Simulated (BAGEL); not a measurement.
**HF/STO-3G (density fitting with qzvpp-jkfit) run of C3H3FO (SMILES C=CC(=O)F)**

What is the vertical singlet–triplet gap of C3H3FO at HF/STO-3G (density fitting with qzvpp-jkfit)? 

The results are computed with BAGEL 1.2.2.

2 further runs of the same task are left out: 2 set aside as unsound or not needed. Runs told in other sessions of the task aren't counted.

### Step 1. The system as given

C3H3FO: 8 atoms, total charge 0, spin state singlet. As SMILES, `C=CC(=O)F`. Geometry: relaxed at GFN2-xTB. This is one conformer, not always the lowest.

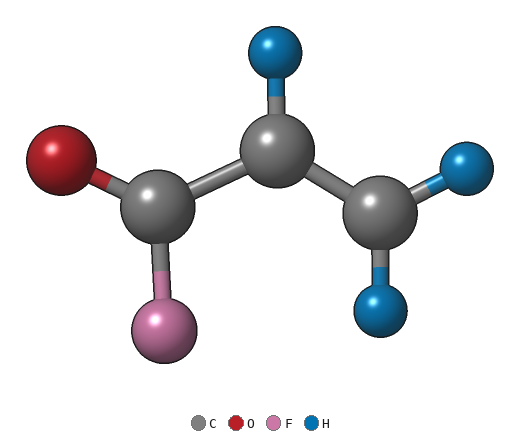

Viewed from a chosen angle; carbon grey, oxygen red, fluorine pink, hydrogen blue.

### Step 2. The energy at HF/STO-3G (density fitting with qzvpp-jkfit)

File job.json:

```json
{ "bagel": [

{
  "title": "molecule",
  "basis": "sto-3g",
  "df_basis": "qzvpp-jkfit",
  "angstrom": true,
  "geometry": [
    { "atom": "C", "xyz": [   -0.777660,    0.835380,    0.434810 ] },
    { "atom": "C", "xyz": [   -0.286490,   -0.385060,    0.253240 ] },
    { "atom": "C", "xyz": [    0.904670,   -0.663360,   -0.547350 ] },
    { "atom": "O", "xyz": [    1.416800,   -1.704690,   -0.779260 ] },
    { "atom": "F", "xyz": [    1.453160,    0.474260,   -1.072030 ] },
    { "atom": "H", "xyz": [   -1.658160,    1.006080,    1.030340 ] },
    { "atom": "H", "xyz": [   -0.313040,    1.702010,   -0.007310 ] },
    { "atom": "H", "xyz": [   -0.739260,   -1.264630,    0.687570 ] }
  ]
},
{ "title": "hf" },
{ "title": "print", "file": "orbitals.molden", "orbitals": true }

]}
```

Started as:

```
BAGEL_NUM_THREADS=1 BAGEL job.json > job.out
```

What it wrote:

```text
* using 1 threads per process

  ===============================================================
  ===============================================================

  *** Geometry ***

  { "atom" : "C", "xyz" : [     -1.469564,      1.578639,      0.821672 ] },
  { "atom" : "C", "xyz" : [     -0.541388,     -0.727658,      0.478554 ] },
  { "atom" : "C", "xyz" : [      1.709579,     -1.253569,     -1.034342 ] },
  { "atom" : "O", "xyz" : [      2.677364,     -3.221397,     -1.472588 ] },
  { "atom" : "F", "xyz" : [      2.746074,      0.896222,     -2.025843 ] },
  { "atom" : "H", "xyz" : [     -3.133468,      1.901216,      1.947060 ] },
  { "atom" : "H", "xyz" : [     -0.591560,      3.216333,     -0.013814 ] },
  { "atom" : "H", "xyz" : [     -1.396999,     -2.389804,      1.299319 ] },

  Number of auxiliary basis functions:      433

  Since a DF basis is specified, we compute 2- and 3-index integrals:
    o Being stored without compression. Storage requirement is 0.003 GB

  Number of basis functions:       28
  Number of electrons      :       38

    * METHOD: MOLECULE                             0.13

  *** RHF ***

  === Nuclear Repulsion ===
   161.1561537749

      * DIIS with orbital gradients will be used.

  === RHF iteration (sto-3g) ===
      0       -285.59061358          0.02799497           0.02
      1       -285.71944248          0.01723796           0.02
      2       -285.77186729          0.00233761           0.02
      3       -285.77427245          0.00095563           0.02
      4       -285.77490101          0.00029535           0.01
      5       -285.77496643          0.00004775           0.01
      6       -285.77496770          0.00001261           0.01
      7       -285.77496778          0.00000397           0.02
      8       -285.77496778          0.00000137           0.02
      9       -285.77496778          0.00000042           0.02
     10       -285.77496778          0.00000018           0.02
     11       -285.77496778          0.00000006           0.02
     12       -285.77496778          0.00000003           0.01
     13       -285.77496778          0.00000001           0.01
    * SCF iteration converged.

    * Permanent dipole moment:
           (    0.693865,    -0.455131,    -0.428865) a.u.

    * METHOD: HF                                   0.27

    * METHOD: PRINT                                0.00

  ===============================================================
```

It took 0.56 s on 1 thread of Arm Neoverse V2, shared host.

### Step 3. The triplet at the same level

job.json: that of step 2 with these lines changed.

```diff
@@ -6,3 +6,3 @@
   "df_basis": "qzvpp-jkfit",
-  "angstrom": true,
+  "angstrom": "true",
   "geometry": [
@@ -18,4 +18,4 @@
 },
-{ "title": "hf" },
-{ "title": "print", "file": "orbitals.molden", "orbitals": true }
+{ "title": "uhf", "nopen": 2 },
+{ "title": "print", "file": "orbitals.molden", "orbitals": "true" }
```

Started as:

```
BAGEL_NUM_THREADS=1 BAGEL job.json > job.out
```

What it wrote:

```text
* using 1 threads per process

  ===============================================================
  ===============================================================

  *** Geometry ***

  { "atom" : "C", "xyz" : [     -1.469564,      1.578639,      0.821672 ] },
  { "atom" : "C", "xyz" : [     -0.541388,     -0.727658,      0.478554 ] },
  { "atom" : "C", "xyz" : [      1.709579,     -1.253569,     -1.034342 ] },
  { "atom" : "O", "xyz" : [      2.677364,     -3.221397,     -1.472588 ] },
  { "atom" : "F", "xyz" : [      2.746074,      0.896222,     -2.025843 ] },
  { "atom" : "H", "xyz" : [     -3.133468,      1.901216,      1.947060 ] },
  { "atom" : "H", "xyz" : [     -0.591560,      3.216333,     -0.013814 ] },
  { "atom" : "H", "xyz" : [     -1.396999,     -2.389804,      1.299319 ] },

  Number of auxiliary basis functions:      433

  Since a DF basis is specified, we compute 2- and 3-index integrals:
    o Being stored without compression. Storage requirement is 0.003 GB

  Number of basis functions:       28
  Number of electrons      :       38

    * METHOD: MOLECULE                             0.13

  *** Open-shell HF ***

  === Nuclear Repulsion ===
   161.1561537749

      * DIIS with orbital gradients will be used.

  === UHF iteration (sto-3g) ===
      0       -285.42959992          0.04989670           0.03
      1       -285.57666553          0.03345326           0.03
      2       -285.63086821          0.01768688           0.03
      3       -285.65430349          0.00267395           0.03
      4       -285.66158088          0.00134693           0.03
      5       -285.66454707          0.00093992           0.03
      6       -285.66609768          0.00075027           0.03
      7       -285.66769566          0.00039323           0.03
      8       -285.66794482          0.00006799           0.03
      9       -285.66795956          0.00002779           0.02
     10       -285.66796002          0.00001081           0.03
     11       -285.66796061          0.00000282           0.03
     12       -285.66796064          0.00000139           0.03
     13       -285.66796064          0.00000089           0.03
     14       -285.66796065          0.00000062           0.03
     15       -285.66796065          0.00000042           0.03
     16       -285.66796065          0.00000025           0.03
     17       -285.66796065          0.00000013           0.03
     18       -285.66796065          0.00000008           0.02
     19       -285.66796065          0.00000005           0.03
     20       -285.66796065          0.00000002           0.03
     21       -285.66796065          0.00000001           0.03
    * SCF iteration converged.

    * S^2 (UHF) is 2.2153

    * Permanent dipole moment:
           (    0.642578,    -0.227476,    -0.422219) a.u.

    * METHOD: UHF                                  0.72

    * METHOD: PRINT                                0.00

  ===============================================================
```

Wall time 1 s (1 thread of Arm Neoverse V2, shared host).

### Step 4. Summary of results

At HF/STO-3G (density fitting with qzvpp-jkfit):

```
                                        quantity          value
                           singlet: total energy  -285.77497 Eh
                          singlet: dipole moment         2.37 D
                            singlet: HOMO energy       -9.32 eV
                            singlet: LUMO energy        5.81 eV
                          singlet: HOMO–LUMO gap       15.14 eV
                           triplet: total energy  -285.66796 Eh
                          triplet: dipole moment         2.04 D
                                   triplet: ⟨S²⟩          2.215
vertical energy of the triplet above the singlet       2.912 eV
```

**Reading.** At this shape the triplet lies 2.91 eV (281 kJ/mol) above the singlet. In a minimal basis such a difference can be off by several eV, whatever the method. ⟨S²⟩ (triplet) is 2.22 where a pure triplet has 2.00: the reference is spin-contaminated.
